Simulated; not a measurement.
**In3Ga5As8 (alloy, x = 0.625, one random ordering in a cell of 16 atoms, cell built by hand): band edges, effective masses and transport**

How do electrons and holes move in In3Ga5As8 (alloy, x = 0.625, one random ordering in a cell of 16 atoms, cell built by hand)? Find the band edges, their curvature and the transport coefficients against doping.

Calculated with an electronic-structure code; DFT r2SCAN, scalar-relativistic, plane waves, PAW; PAW set soft_1.

The structure was built from a prototype and need not be the compound's stable phase.

## Step 1: The structure

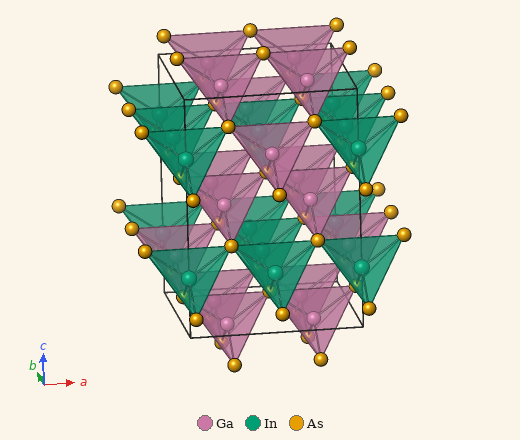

The cell as given, slightly off an axis (gallium pink, indium teal, arsenic orange). This picture shows the conventional cell, with its axes. Some periodic images of atoms are drawn too.

As a file:

```cif
data_structure
_symmetry_space_group_name_H-M 'I-4m2'
_symmetry_Int_Tables_number 119
_cell_length_a 8.2093
_cell_length_b 8.2093
_cell_length_c 11.6098
_cell_angle_alpha 90.000
_cell_angle_beta 90.000
_cell_angle_gamma 90.000
_cell_volume 782.42
loop_
_atom_site_label
_atom_site_type_symbol
_atom_site_symmetry_multiplicity
_atom_site_Wyckoff_symbol
_atom_site_fract_x
_atom_site_fract_y
_atom_site_fract_z
_atom_site_occupancy
Ga1 Ga 8 g 0.25000 0.75000 0.00000 1
In1 In 2 d 0.50000 0.00000 0.25000 1
In2 In 4 e 0.00000 0.00000 0.25000 1
Ga2 Ga 2 c 0.00000 0.50000 0.25000 1
As1 As 8 i 0.50000 0.75000 0.12500 1
As2 As 8 i 0.00000 0.75000 0.12500 1
```

## Step 2: A first look on a coarse mesh

A coarse mesh with broad smearing shows cheaply whether there is a gap and how far the cell is from rest. The later settings follow from it.

Input file input.yaml:

```yaml
crystal:
  lattice:
    - [-4.104666, 4.104666, 5.804875]
    - [4.104666, -4.104666, 5.804875]
    - [4.104666, 4.104666, -5.804875]
  atoms:
    - { symbol: Ga, position: [0.75, 0.75, 0.5] }
    - { symbol: In, position: [0.75, 0.25, 0.5] }
    - { symbol: Ga, position: [0.25, 0.75, 0.0] }
    - { symbol: In, position: [0.25, 0.25, 0.0] }
    - { symbol: In, position: [0.75, 0.75, 0.0] }
    - { symbol: Ga, position: [0.75, 0.25, 0.0] }
    - { symbol: Ga, position: [0.25, 0.75, 0.5] }
    - { symbol: Ga, position: [0.25, 0.25, 0.5] }
    - { symbol: As, position: [0.625, 0.875, 0.25] }
    - { symbol: As, position: [0.625, 0.375, 0.25] }
    - { symbol: As, position: [0.125, 0.875, 0.75] }
    - { symbol: As, position: [0.125, 0.375, 0.75] }
    - { symbol: As, position: [0.625, 0.875, 0.75] }
    - { symbol: As, position: [0.625, 0.375, 0.75] }
    - { symbol: As, position: [0.125, 0.875, 0.25] }
    - { symbol: As, position: [0.125, 0.375, 0.25] }
kpoints:
  mp_grid: { grid: [4, 4, 4] }
hamiltonian:
  xc: r2scan
  pseudopotentials: { kind: paw, paw: { folder: soft_1 } }
scf:
  occupations: { method: gaussian, width: 0.1 }
output:
  forces: true
  stress: true
  eigenvalues: true
```

Launch:

```sh
dft run input.yaml --threads 4 --pin off --max-ram 10240MiB --backend cpu --events-out ev --progress --plain --runs-dir out
```

Numbers of over 12 decimals in the logs are rounded to 6 here.

Output:

```text
Engine: dft, x86_64-unknown-linux-gnu
Pseudopotentials: kind: paw
Pseudopotential: Ga, paw, valence charge 13, recommended cutoff 500 eV (meta_gga), soft_1/Ga.paw
Pseudopotential: In, paw, valence charge 13, recommended cutoff 500 eV (meta_gga), soft_1/In.paw
Pseudopotential: As, paw, valence charge 15, recommended cutoff 500 eV (meta_gga), soft_1/As.paw
Functional definition: r2SCAN
  parameter k0 = 0.174
  parameter k1 = 0.065
  parameter a1 = 4.9479
  exchange = r2scan_x(k0 = k0, k1 = k1, a1 = a1)
  correlation = r2scan_c
Crystal: 16 atoms, lattice volume = 391.209 Å³
Basis set: ecut = 500 eV, 9841 PW (Γ), exchange–correlation on 240×240×240 points (64 copies of the dense FFT grid, shifted against one another)
Bands: 135, of which v1, the nominal top of the filled ones, is band 112 counted from 1 (111 counted from 0)
Symmetry: 8 space group operations
Space group: I-4m2 (ITA 119), of the structure as read, at distance tolerance 7.3e-5 Å
k-points: 13 of 64 (time reversal used)
Non-local potential: Ga, projectors of the file, l = 0: 2, l = 1: 2, l = 2: 3, l = 3: 1
Non-local potential: In, projectors of the file, l = 0: 2, l = 1: 2, l = 2: 2, l = 3: 1
Non-local potential: As, projectors of the file, l = 0: 2, l = 1: 2, l = 2: 3, l = 3: 1
PAW form: soft (Blöchl's): semilocal exchange-correlation on the pseudo side does not see the compensation charge
PAW frozen core: Ga, regenerated for the run's functional (the file was generated under x = pbe(κ = 0.804, μ = 0.219515), c = pbe(β = 0.066725))
PAW frozen core: In, regenerated for the run's functional (the file was generated under x = pbe(κ = 0.804, μ = 0.219515), c = pbe(β = 0.066725))
PAW frozen core: As, regenerated for the run's functional (the file was generated under x = pbe(κ = 0.804, μ = 0.219515), c = pbe(β = 0.066725))
PAW one-centre angular grid: Ga, 590 points (default); XC on 160 Gauss nodes
PAW one-centre angular grid: In, 590 points (default); XC on 160 Gauss nodes
PAW one-centre angular grid: As, 590 points (default); XC on 160 Gauss nodes
Initial density: superposition of atomic densities (chi_scale 0.1, normalization cell, long waves kept (reshape's long-wave potential 0.01 eV rms))
Initial wavefunctions: pseudopotential atomic-orbital guess
Functional: x = r2scan, c = r2scan; τ floored in thin density (d = 2e-4 eV/Å³)
iter 1 solved again at ethr=1.86e-3 eV; its pass at ethr=3.10e-3 eV (dr2=4.16e0 eV) is discarded
SCF iter   1: F=—  HF=-74709.444256 eV  |F-HF|=—  |Δ(HF+E_count)|=         —  Δρ=4.27e-2  dr2=4.16e0  dr2_τ=7.80e-2  ethr=1.86e-3  ⟨swp⟩=1.3  Hψ=8736  notcnv=0
preconditioner: auto → Resta (q_TF=auto, 2.486 Å⁻¹)  ε∞=3.2  [insulator: Δε(μ)=0.417 eV  Ē_g=15.225 eV  σ=0.100 eV  W_gap=1.00  n_scr=112 (ndim 8)  ℏωp=22.5 eV  f_vac=0.003  D(μ)=0.01/eV (n_scr^D=0)  ε∞_Penn≈3.2]
SCF iter   2: F=—  HF=-74709.509572 eV  |F-HF|=—  |Δ(HF+E_count)|=   6.53e-2  Δρ=2.37e-2  dr2=1.44e0  dr2_τ=7.71e-3  ethr=1.86e-3  ⟨swp⟩=2.4  Hψ=2061  notcnv=0
SCF iter   3: F=—  HF=-74709.563161 eV  |F-HF|=—  |Δ(HF+E_count)|=   5.36e-2  Δρ=4.00e-3  dr2=6.94e-2  dr2_τ=1.08e-3  ethr=6.45e-4  ⟨swp⟩=3.5  Hψ=3351  notcnv=0
SCF iter   4: F=—  HF=-74709.503946 eV  |F-HF|=—  |Δ(HF+E_count)|=   5.92e-2  Δρ=2.10e-3  dr2=1.42e-2  dr2_τ=1.25e-4  ethr=3.10e-5  ⟨swp⟩=2.0  Hψ=3509  notcnv=0
SCF iter   5: F=—  HF=-74709.510025 eV  |F-HF|=—  |Δ(HF+E_count)|=   6.08e-3  Δρ=4.97e-4  dr2=9.03e-4  dr2_τ=2.81e-5  ethr=6.35e-6  ⟨swp⟩=2.0  Hψ=2951  notcnv=0
SCF iter   6: F=—  HF=-74709.508824 eV  |F-HF|=—  |Δ(HF+E_count)|=   1.20e-3  Δρ=1.73e-4  dr2=9.08e-5  dr2_τ=3.02e-6  ethr=4.03e-7  ⟨swp⟩=2.0  Hψ=3211  notcnv=0
SCF iter   7: F=—  HF=-74709.508728 eV  |F-HF|=—  |Δ(HF+E_count)|=   9.57e-5  Δρ=6.62e-5  dr2=1.34e-5  dr2_τ=2.00e-7  ethr=4.05e-8  ⟨swp⟩=2.0  Hψ=2691  notcnv=0
SCF iter   8: F=—  HF=-74709.508744 eV  |F-HF|=—  |Δ(HF+E_count)|=   1.53e-5  Δρ=1.74e-5  dr2=1.07e-6  dr2_τ=1.95e-8  ethr=5.98e-9  ⟨swp⟩=2.0  Hψ=3211  notcnv=0
SCF iter   9: F=—  HF=-74709.508744 eV  |F-HF|=—  |Δ(HF+E_count)|=   7.36e-8  Δρ=4.67e-6  dr2=1.22e-7  dr2_τ=3.15e-9  ethr=4.77e-10  ⟨swp⟩=2.0  Hψ=3211  notcnv=0
SCF iter  10: F=-74709.508744 eV  HF=-74709.508744 eV  |F-HF|=5.68e-10  |Δ(HF+E_count)|=   9.23e-8  Δρ=1.77e-6  dr2=1.30e-8  dr2_τ=2.65e-10  ethr=4.46e-11  ⟨swp⟩=6.2  Hψ=7270  notcnv=0
SCF 1 converged in 10 iterations: F = -74709.508744 eV  dr2 = 1.30e-8
  greatest PAW one-centre occupation: 0.999 electrons in one spin orbital (limit 2), on the As atom at site 15 (counted from 0), in its partial waves of l = 2
SCF converged after 10 iterations
Free energy (F): -74709.508744 eV
Harris-Foulkes:  -74709.508744 eV  (|F-HF|=5.68e-10)
Internal energy: -74709.508741 eV  (E = F + TS)
E sigma→0 (E₀):  -74709.508742 eV
Entropy (-TS):   -0.000003 eV (-0.000 meV/atom)
Fermi energy:    7.889332 eV
--- Per-component energies (eV) ---
  E_band       = -2698.974044
  E_kinetic    = 1997.623988
  E_local      = -28814.090554  (includes V_loc(G=0)·N_el)
  E_nonlocal   = -2618.797542
  E_hartree    = 15915.740563
  E_xc         = -1211.653145
  E_vxc        = -1199.701391  (∫ρ·V_xc dr)
  E_paw        = -38938.739041  (= ΣΔE_a)
  E_vpaw       = -3963.169089  (= ΣTr[D̂ρ^β])
  E_aug_tail   = 0.000056  (compensation charges beyond the density's cutoff)
  E_vtau       = 67.676312  (kinetic-family band-sum trace: ∫τ·v_τ [+ j·A + Jᵃ·Aᵃ] dr)
  E_ewald      = -21027.565234
  E_core_change = -12.027832  (= ΣΔE_core)
  E_smearing   = -0.000003  (= −TS)
  E_closure    = 0.000000  (closes the sum)
  Σ components = -74709.508744   (vs F -74709.508744, Δ=0.00e0)
--- Forces (eV/Å), atoms counted from 1 ---
  atom   1  Ga    -0.06338042    -0.06338042    -0.00000000
  atom   2  In     0.00000000     0.00000000     0.00000000
  atom   3  Ga    -0.06338042     0.06338042    -0.00000000
  atom   4  In     0.00000000     0.00000000     0.09492638
  atom   5  In     0.00000000     0.00000000    -0.09492638
  atom   6  Ga     0.06338042    -0.06338042    -0.00000000
  atom   7  Ga     0.00000000     0.00000000     0.00000000
  atom   8  Ga     0.06338042     0.06338042     0.00000000
  atom   9  As     0.00008263    -0.00000000    -1.59604747
  atom  10  As    -0.00000000     0.00008263     1.59604747
  atom  11  As    -1.13054291     0.00000000    -0.79908751
  atom  12  As    -0.00000000    -0.00008263     1.59604747
  atom  13  As    -0.00000000    -1.13054291     0.79908751
  atom  14  As    -0.00008263     0.00000000    -1.59604747
  atom  15  As    -0.00000000     1.13054291     0.79908751
  atom  16  As     1.13054291     0.00000000    -0.79908751
  max |Σ_I F_I| component: 4.44e-16 eV/Å
--- Stress (GPa, compression-positive) ---
        1.883070       0.000000       0.000000
        0.000000       1.883070       0.000000
        0.000000       0.000000       1.819444
  P = ⅓ Tr σ = 1.8619 GPa (18.619 kbar)
--- Band table (eV; the first three rows and the last of 13) ---
  k-point 0: bands = [... 108 lower, 6.5751, 7.6149, 7.6180, 7.6180, 8.1420, 8.6077, 8.6077, 8.9497, ... 19 higher]
  k-point 1: bands = [... 108 lower, 6.4649, 6.4902, 6.9946, 6.9961, 9.4001, 9.6876, 9.7031, 9.8242, ... 19 higher]
  k-point 2: bands = [... 108 lower, 6.3967, 6.4120, 6.4360, 6.4441, 9.8939, 9.9871, 10.4160, 10.4706, ... 19 higher]
  k-point 12: bands = [... 108 lower, 6.3567, 6.3643, 6.4858, 6.4858, 9.8459, 9.9991, 10.3563, 10.3563, ... 19 higher]
```

It took 1.8 min on 4 threads of Intel Xeon at 2.50GHz (Skylake/Cascade Lake), shared host; peak memory 2.4 GiB; 4.5 min of CPU time.

This step gave:

- free energy: -74709.5087 eV
- pressure: 1.862 GPa
- energy per atom: -4669.3443 eV
- volume per atom: 24.45 Å³/atom
- VBM k: 0, 0, 0
- CBM k: 0, 0, 0
- gap on the ground-state mesh: 0.5240 eV
- direct gap on the ground-state mesh: 0.5240 eV

Force by atom:

```
atom  x (eV/Å)  y (eV/Å)  z (eV/Å)  size
 Ga1     -0.06     -0.06      0.00  0.09
 In2      0.00      0.00      0.00  0.00
 Ga3     -0.06      0.06      0.00  0.09
 In4      0.00      0.00      0.09  0.09
 In5      0.00      0.00     -0.09  0.09
 Ga6      0.06     -0.06      0.00  0.09
 Ga7      0.00      0.00      0.00  0.00
 Ga8      0.06      0.06      0.00  0.09
 As9      0.00      0.00     -1.60  1.60
As10      0.00      0.00      1.60  1.60
As11     -1.13      0.00     -0.80  1.38
As12      0.00      0.00      1.60  1.60
As13      0.00     -1.13      0.80  1.38
As14      0.00      0.00     -1.60  1.60
As15      0.00      1.13      0.80  1.38
As16      1.13      0.00     -0.80  1.38
```

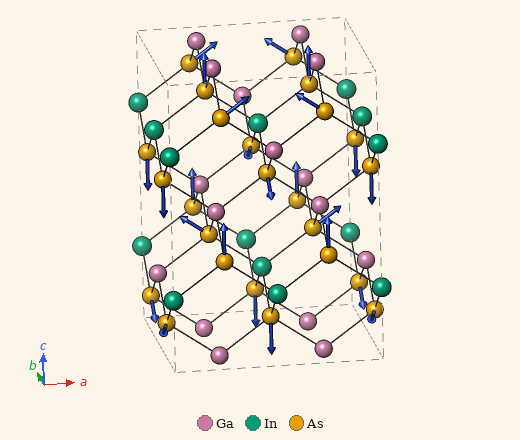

Force as arrows, the longest 1.60 eV/Å. Some periodic images of atoms are drawn too.

The cell starts compressed (1.9 GPa), and the mesh shows a gap of 0.52 eV.

(Continued in part 2 of 4.)

[Launcher and loader lines and one remark on files are left out of these logs.]

[Logs are printed without paths, hosts, clocks, repeated set-up lines and the standing remarks that a program may print on its own settings, such as how far it seeks lower states.]

[Hosts, paths, dates, database ids (printed as entryN), source tags and the programs' standing remarks are cut or masked in the printed files.]
